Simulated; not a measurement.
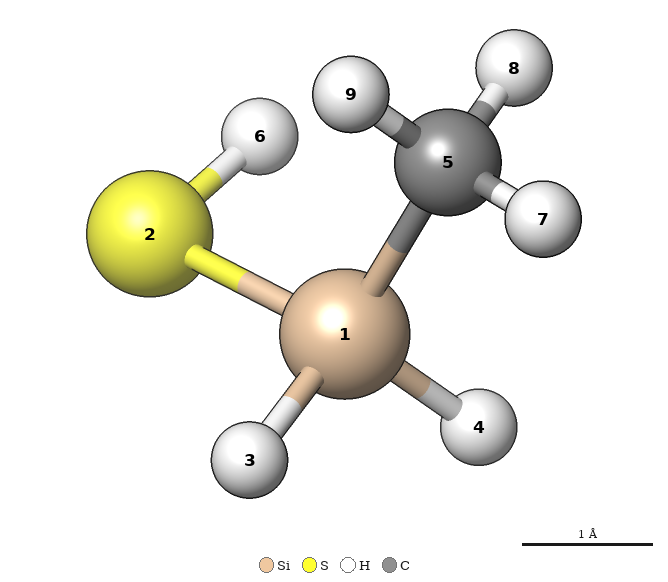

Orthographic view with a scale bar. The geometry was computed by an optimisation with PBE0-D4/def2-TZVP.

Give an XYZ file in the frame of the picture: x to the right, y up, z towards the viewer, origin at the mean of the atomic positions.

```xyz
9
CH6SSi
Si  -0.20  -0.75  -0.17
S   -1.71   0.03  -1.48
H   -0.94  -1.72   0.68
H    0.83  -1.47  -0.95
C    0.60   0.58   0.87
H   -0.86   0.78  -2.20
H    1.33   0.14   1.55
H    1.11   1.31   0.24
H   -0.16   1.11   1.46
```

Timing: the PBE0-D4/def2-TZVP relaxation behind this (9 atoms in its input) took 30 s of wall time on 4 threads of Intel Xeon at 2.5 GHz. The host was shared, so the time is rough. The program was a development build.
